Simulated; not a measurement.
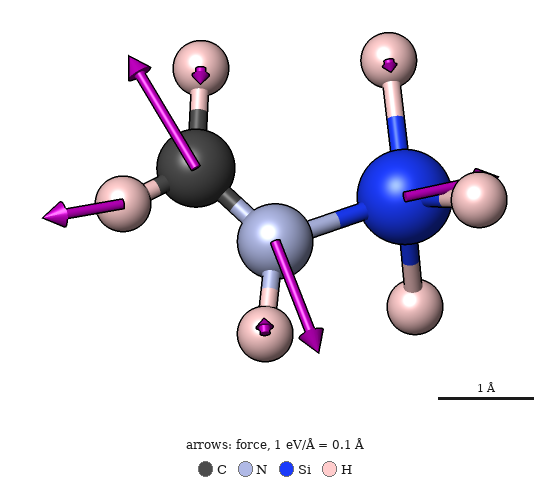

Starting geometry of CH$_{6}$NSi (charge +1) with the computed forces as purple arrows. A ball-and-stick model, seen at a tilt.

Method: RKS PBE-D4/def2-SVP. Settings: force threshold 0.03 eV/Å; at most 250 steps.

### Is this structure relaxed? If not, where do the atoms go?

It isn't relaxed: the largest force vector, on the C atom, is 14.39 eV/Å. The final displacements follow the starting forces only in part (cosine between the two patterns 0.40). The energy falls by 4.144 eV in 6 geometry steps. The largest force component goes from 11 to 0.019 eV/Å. The atom that moves furthest after the best rigid fit is an H atom (0.51 Å). By element the largest moves are H 0.51 Å, C 0.31 Å, Si 0.28 Å, N 0.10 Å. Near-neighbour distances that change, for instance: C–Si 2.273 → 2.865 Å, N–Si 1.571 → 1.891 Å, C–H 0.944 → 1.106 Å, C–N 1.144 → 1.289 Å. Bond angles that change, for instance: N–C–H 106.0° → 120.9°, C–N–Si 112.8° → 127.6°, C–N–H 125.5° → 115.7°.

Time and hardware: the run behind this (9 atoms in its input) needed 11 s of wall time on 2 threads of Intel Xeon Platinum 8259CL. The command was `dft run in.yaml --threads 2 --pin off --events-out ev --progress --plain --max-ram 4352MiB`. The host was shared with other jobs. The program was a development build.
